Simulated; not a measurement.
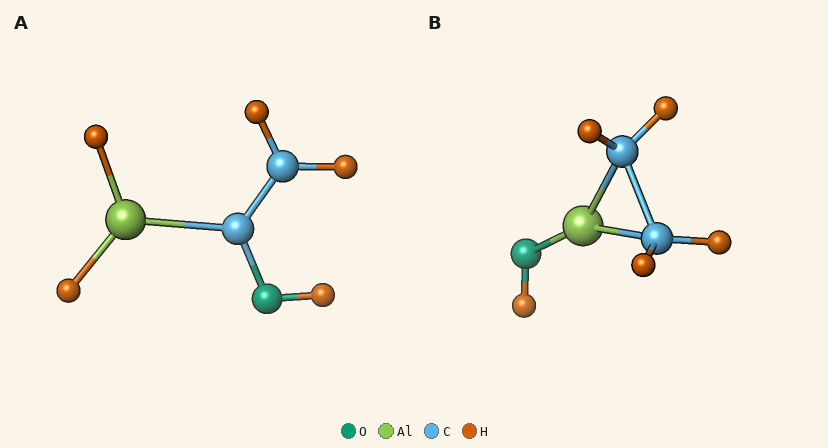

2 stationary structures of one formula. Geometries: PBE0-D4/def2-TZVP. Electronic energies: PBE0-D4/def2-TZVP, without zero-point energy. No frequency run is at hand to confirm each as a minimum. Each is one conformer, not always the lowest.

> Which structure is the most stable?

B is lowest; A lies 25.8 kcal/mol above it.

Of two timed runs behind this (inputs of 9 atoms), the shorter took 31 s of wall time and the longer 87 s, on 2 threads of Arm Neoverse V1. The hosts were shared, so the times are rough. The program was a development build.
